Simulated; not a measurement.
**Single-point calculation of C$_{2}$H$_{4}$GeN**

The run: single-point calculation of C$_{2}$H$_{4}$GeN, multiplicity 2. Method and program: B3LYP/def2-SVP, UKS.

The geometry was optimised with B3LYP/def2-SVP.

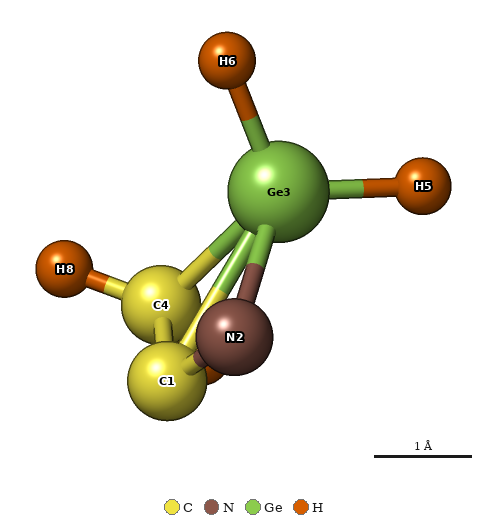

Fig. 1: The input geometry (ball-and-stick view, seen at a tilt; atoms are numbered from 1 in the order of the input). Sticks mark near contacts.

**The input**
```yaml
crystal:
  periodic: [false, false, false]
  atoms:
    - {symbol: C, position_ang: [-0.161514, -0.535773, -1.062260]}
    - {symbol: "N", position_ang: [1.034008, -0.194652, -1.167297]}
    - {symbol: Ge, position_ang: [0.905574, 0.570784, 0.634619]}
    - {symbol: C, position_ang: [-0.899528, -0.195716, 0.231775]}
    - {symbol: H, position_ang: [1.064360, 2.107402, 0.672868]}
    - {symbol: H, position_ang: [1.794209, -0.140480, 1.679753]}
    - {symbol: H, position_ang: [-1.742039, 0.497690, 0.095968]}
    - {symbol: H, position_ang: [-1.231071, -1.076155, 0.800973]}
basis:
  gaussian:
    orbitals: def2-SVP
magnetization:
  spin_polarized: true
  initial_magnetization: 1
hamiltonian:
  xc: {name: B3LYP}
```

Launched with:
```bash
dft run input.yaml --threads 1 --pin off --max-ram 3480MiB --events-out events.jsonl --progress --plain --runs-dir runs
```

**What the program printed**
```
Functional definition: B3LYP
  name "B3LYP"
  parameter a0 = 0.2
  parameter ax = 0.72
  parameter ac = 0.81
  exchange = (1 - a0 - ax)*slater_x + ax*b88_x + a0*exact_x
  correlation = (1 - ac)*vwn_rpa_c + ac*lyp_c
957 factors; integrals over basis functions are off by at most 1.4e-3 eV
mean field evaluation 1: about -60128.5088 eV, gradient 3.9e1 eV
mean field evaluation 2: about -60114.6718 eV, gradient 6.3e1 eV
mean field evaluation 4: about -60135.3277 eV, gradient 7.4e0 eV
mean field evaluation 8: about -60135.6606 eV, gradient 1.1e-1 eV
mean field evaluation 16: about -60135.6608 eV, gradient 4.3e-4 eV
mean field -60135.66079492 eV, -2209.9447727983 hartree, gradient 4.0e-5 eV, S^2 0.754071; 0 other end points of the search recorded, 0 dependent functions left out
reference -60135.66102557 eV, -2209.9447812746 hartree; 28, 27 occupied and 66, 67 virtual orbitals, 957 factors
Total energy: -60135.66102557 eV, -2209.9447812746 hartree
```

**Summary**

```csv
quantity,value
outcome,converged
total energy,−2209.944781 hartree
basis functions,94
⟨S²⟩,0.754
SCF solution under orbital rotations,stable
hardware,"1 thread of Arm Neoverse V1, 24 GiB of memory available, shared host"
wall time,6 s
peak memory,0.26 GiB
```
